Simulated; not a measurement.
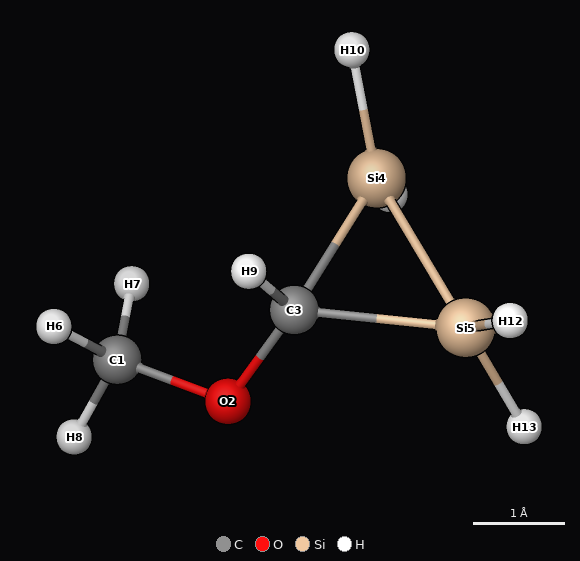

C₂H₈OSi₂, before the relaxation. Style: ball-and-stick. Shown at a tilt.

The start comes from PBE-D4/def2-SVP.

These are results of RKS PBE0-D4/def2-TZVP, not measurements.

The input:
```yaml
crystal:
  periodic: [false, false, false]
  atoms:
    - {symbol: C, position_ang: [-1.942675, -0.812144, 0.067810]}
    - {symbol: O, position_ang: [-0.917622, -0.309224, 0.895347]}
    - {symbol: C, position_ang: [-0.027811, 0.531477, 0.218477]}
    - {symbol: Si, position_ang: [1.277343, -0.106163, -1.091737]}
    - {symbol: Si, position_ang: [1.726604, 0.877207, 0.924229]}
    - {symbol: H, position_ang: [-2.599126, -0.000940, -0.330554]}
    - {symbol: H, position_ang: [-1.525698, -1.370184, -0.807132]}
    - {symbol: H, position_ang: [-2.558060, -1.503164, 0.677026]}
    - {symbol: H, position_ang: [-0.489819, 1.475408, -0.169409]}
    - {symbol: H, position_ang: [1.315165, 0.540163, -2.446143]}
    - {symbol: H, position_ang: [1.506423, -1.589366, -1.118702]}
    - {symbol: H, position_ang: [2.096822, 2.305990, 1.196592]}
    - {symbol: H, position_ang: [2.159054, -0.073760, 1.998995]}
basis:
  gaussian: {orbitals: def2-TZVP}
hamiltonian: {xc: pbe0, dispersion: d4}
relax: {f_tol: 0.005, max_steps: 150}
```

> What does the optimiser find from here?

After 8 accepted moves (9 points after the start) the energy has fallen by 0.053 eV. The largest force component goes from 0.5 to 0.0029 eV/Å. The line search rejected the trial step at point 8 of the run, counted from 0. The largest moves after the best rigid fit, 0.068 Å, are those of H6 and H10. Largest moves by element: H 0.068 Å, C 0.040 Å, O 0.022 Å, Si 0.017 Å. Some distances before and after: C3–Si4 1.956 → 1.925 Å, C3–Si5 1.922 → 1.898 Å, Si4–Si5 2.288 → 2.263 Å, C1–H6 1.117 → 1.098 Å. The run took 33 s on 4 threads of Intel Xeon 6975P-C (shared host).

The structure at the end:

```xyz
13

C    -1.9378   -0.8013    0.0548
O    -0.9153   -0.3306    0.8929
C    -0.0136    0.4945    0.2255
Si    1.2730   -0.1022   -1.0761
Si    1.7120    0.8754    0.9176
H    -2.5384    0.0250   -0.3487
H    -1.5257   -1.3731   -0.7888
H    -2.5779   -1.4507    0.6528
H    -0.4651    1.4288   -0.1459
H     1.2548    0.5221   -2.4214
H     1.5252   -1.5631   -1.1084
H     2.0403    2.2947    1.1931
H     2.1891   -0.0542    1.9675
```

The end point in the same view:

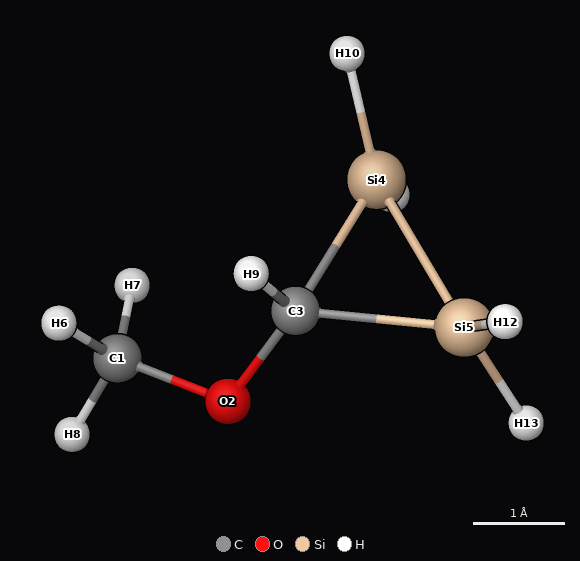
